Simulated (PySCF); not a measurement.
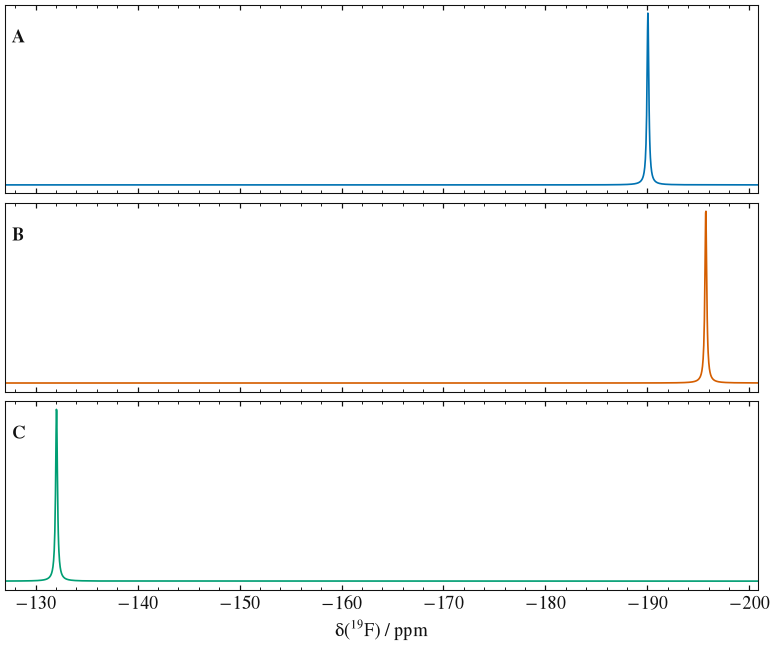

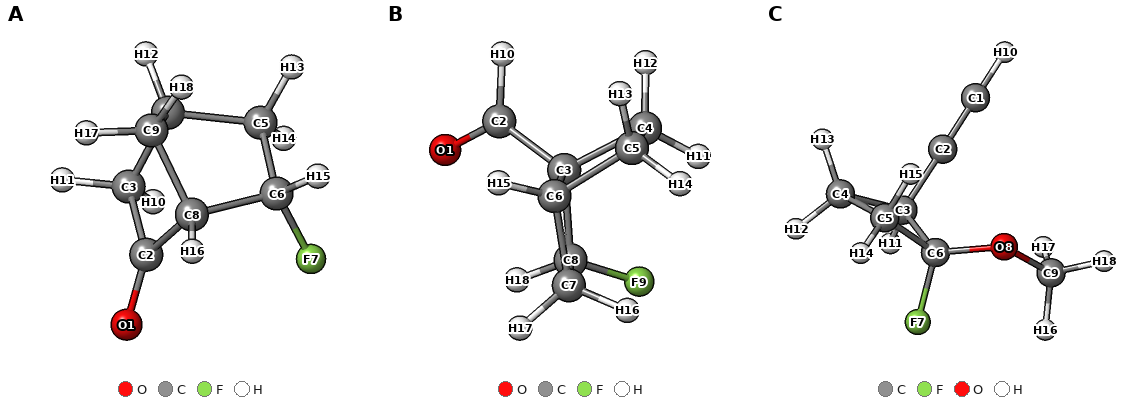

Related molecules: A is C₇H₉FO, SMILES O=C1C[C@@H]2C[C@H](F)[C@H]1C2; B is C₇H₉FO, SMILES O=C[C@@]12CC[C@@H]1C[C@@H]2F; C is C₇H₉FO, SMILES C#C[C@@H]1CC[C@]1(F)OC. GIAO ¹⁹F shifts against CFCl₃ (¹⁹F: this reference is a hard case for the method, so all values can be off together by tens of ppm, and differences between signals are safer), ωB97X-D/pcSseg-1, PySCF, at a PBE0-D3(BJ)/def2-SVP geometry (no frequency check); fully decoupled, line heights follow the number of nuclei within a panel, widths are arbitrary (no quadrupolar broadening); values of one conformer, averaged over methyl-type rotors and exact or near symmetry; other conformers aren't averaged in.

Question: How does the ¹⁹F shift respond?

Answer: From A (−190.1 ppm) to B (−195.7 ppm) the nucleus is shielded by 5.7 ppm. From A (−190.1 ppm) to C (−132.0 ppm) the nucleus is deshielded by 58.0 ppm.

Time and hardware: 3 timed runs behind this (wB97X-D/pcSseg-1 NMR shielding; inputs of 18 atoms) needed 28 to 49 s of wall time each, on one thread (processor not recorded).
